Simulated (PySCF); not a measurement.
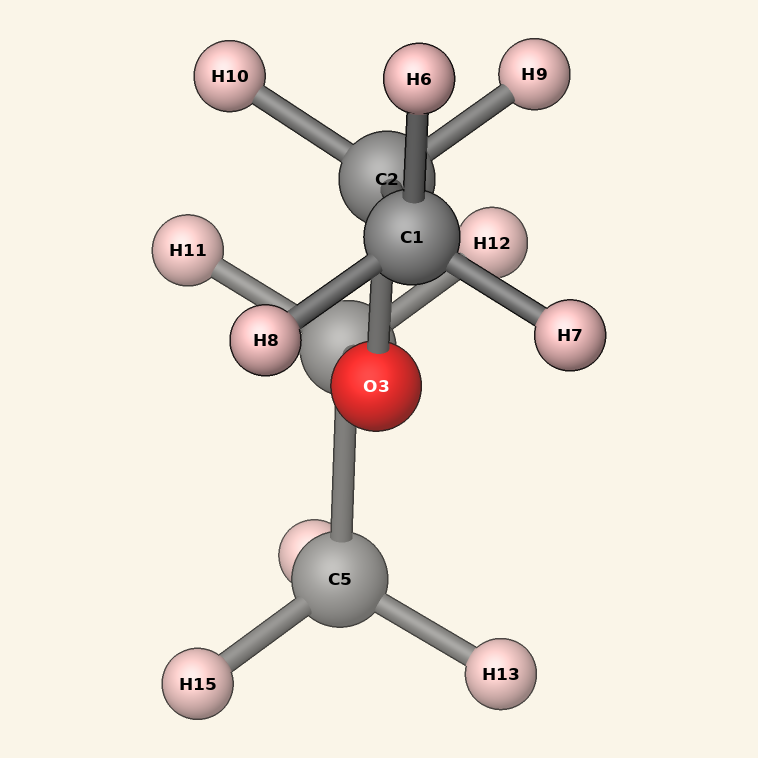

C4 lies behind O3. The molecule seen nearly along the O3–C4 bond, O3 in front. Distant atoms are faded towards the background colour. The computed structure is the end point of a PBE0-D3(BJ)/def2-TZVP optimisation. No frequency run is at hand to confirm it as a minimum.

Q: What is the torsion angle C2–O3–C4–C5? The sign is positive where the front bond must turn clockwise to cover the back bond.

A: 180°, antiperiplanar (anti).

The PBE0-D3(BJ)/def2-TZVP geometry optimisation behind this (15 atoms in its input) took 9.1 min (wall time) on 2 threads of Intel Xeon at 2.5 GHz, with a peak memory of 1.1 GiB. The host was shared with other jobs, which can slow a run.
